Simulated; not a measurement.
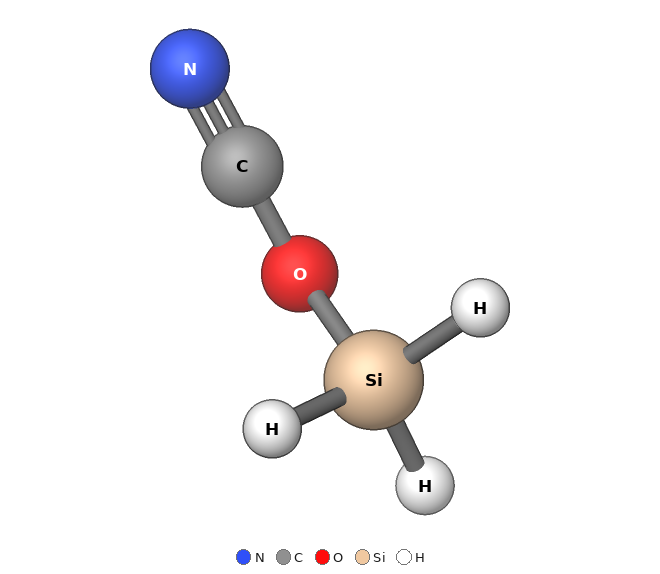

The structure as it stands in the input.

Input:

```yaml
crystal:
  periodic: [false, false, false]
  atoms:
    - {symbol: N, position_ang: [1.955804, -1.202325, 1.496337]}
    - {symbol: C, position_ang: [1.055970, -1.072294, 0.784647]}
    - {symbol: O, position_ang: [0.058330, -0.960290, -0.005405]}
    - {symbol: Si, position_ang: [-0.617592, 0.521402, -0.484071]}
    - {symbol: H, position_ang: [-1.727112, 0.118871, -1.367847]}
    - {symbol: H, position_ang: [-1.085230, 1.230025, 0.726414]}
    - {symbol: H, position_ang: [0.420929, 1.296712, -1.195776]}
basis:
  gaussian: {orbitals: def2-SVP}
hamiltonian: {xc: {name: r2SCAN}}
md: {timestep: 2 fs, n_steps: 20, ensemble: nvt_nose_hoover, temperature: 500, initial_velocities: maxwell_boltzmann, seed: 281}
```

Command:

```sh
dft run in.yaml --threads 2 --pin off --events-out ev --progress --plain --max-ram 4352MiB
```

Output (its end):

```
mean field -12490.40267296 eV, -459.0138319323 hartree, gradient 2.4e-5 eV, S^2 0.000000; 0 other end points of the search recorded, 0 dependent functions left out
the calculation of the forces begins
reference -12490.40268075 eV, -459.0138322187 hartree; 19, 19 occupied and 56, 56 virtual orbitals, 843 factors
md step    19: t =    38.00 fs  T =   159.1 K  F+E_penalty+E_count = -12490.40267296 eV  E_kin = 0.102800 eV  conserved = -12490.30978033 eV  (29 SCF iters)
these checks for a lower state are left out or cut short: starts, cluster_reference, orbital_swaps, neighbouring_geometries, increment
843 factors; their error is unknown
mean field -12490.41005943 eV, -459.0141033799 hartree, gradient 2.3e-5 eV, S^2 0.000000; 0 other end points of the search recorded, 0 dependent functions left out
the calculation of the forces begins
reference -12490.41006720 eV, -459.0141036657 hartree; 19, 19 occupied and 56, 56 virtual orbitals, 843 factors
843 factors; their error is unknown
mean field -12490.41005943 eV, -459.0141033799 hartree, gradient 2.3e-5 eV, S^2 0.000000; 1 other end points of the search recorded, 0 dependent functions left out
the calculation of the forces begins
reference -12490.41006720 eV, -459.0141036657 hartree; 19, 19 occupied and 56, 56 virtual orbitals, 843 factors
md step    20: t =    40.00 fs  T =   172.6 K  F+E_penalty+E_count = -12490.41005943 eV  E_kin = 0.111543 eV  conserved = -12490.30909908 eV  (26 SCF iters)
Total energy: -12490.41006720 eV, -459.0141036657 hartree
Atom 0 at     1.865768    -1.048250     1.544536 Å, force    -0.027416    -0.662072    -0.135667 eV/Å
Atom 1 at     1.027859    -1.177857     0.736877 Å, force    -0.656421     1.216168    -0.533599 eV/Å
Atom 2 at     0.062843    -1.007207    -0.130498 Å, force     1.604840    -1.682642     1.053579 eV/Å
Atom 3 at    -0.568948     0.515813    -0.427902 Å, force     0.597148     1.491715     0.048069 eV/Å
Atom 4 at    -1.883012     0.148750    -0.790292 Å, force    -1.538999    -0.104157    -0.456920 eV/Å
Atom 5 at    -0.492564     1.320908     0.831871 Å, force     0.010294    -0.112353    -0.182746 eV/Å
Atom 6 at     0.143272     1.193209    -1.558836 Å, force     0.010555    -0.146659     0.207284 eV/Å
Dipole moment:    -0.577901     0.375799    -0.472794 e Å
```

The run converged.

Time and hardware: the run behind this (7 atoms in its input) took 39 s (wall time) on 2 threads of Arm Neoverse V1. The host was shared with other jobs. The program was a development build.
